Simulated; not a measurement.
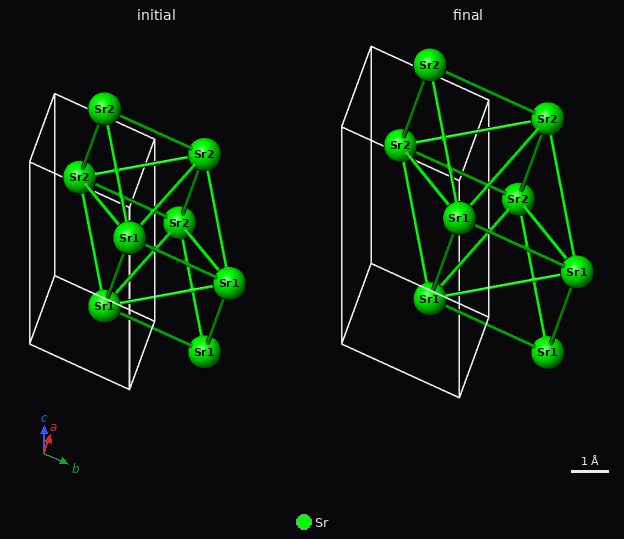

The structure of a crystal of Sr (a generated structure, set up in P6_3/mmc) before (left) and after (right) a relaxation, at one scale.

The picture is a ball-and-stick view of the cell of the calculation, repeated 2 × 2 × 1 with one cell outlined, seen from a free direction.

Case: cell and atoms relaxed from a first guess.

Level of theory: DFT, PBE, PAW with the program's default frozen-core files, scalar-relativistic.

Input
```yaml
crystal:
  lattice:
    - [3.6234121306, 0.0, 0.0]
    - [-1.8117060653, 3.1379669535, 0.0]
    - [0.0, 0.0, 5.8699276516]
  atoms:
    - { symbol: Sr, position: [0.3333333333, 0.6666666667, 0.25] }
    - { symbol: Sr, position: [0.6666666667, 0.3333333333, 0.75] }
kpoints:
  mp_grid: { grid: [11, 11, 6] }
scf:
  occupations: { method: fermi_dirac, width: 0.08 }
hamiltonian:
  xc: pbe
  pseudopotentials: { kind: paw }
output:
  forces: true
  stress: true
relax:
  f_tol: 0.005
  max_steps: 80
  cell: {}
```

Question: Summarise the run.

Answer: The energy falls by 1.193 eV per cell of the calculation in 6 accepted moves (8 points after the start). All forces vanish by symmetry, so only the cell relaxes. Pressure: 12.07 GPa at the start and 0.01 GPa at the end. The SCF was repeated twice at an unchanged geometry on a basis and grid sized afresh for the cell, which shifted the energy by 5.0 meV per cell of the calculation at most. The atoms keep their places relative to the cell (all moves are under 0.005 Å). The volume changes by +65.5 %, with a = b 3.623 → 4.270 Å (+17.8 %), c 5.870 → 6.999 Å (+19.2 %). Some distances before and after: Sr1–Sr2 3.604 → 4.280 Å, Sr1–Sr1 3.623 → 4.270 Å. The space group stays P6_3/mmc (No. 194).

Cost: the run behind this (2 atoms in its input) needed 27 s (wall time) on one thread (processor not recorded). The program was a development build.
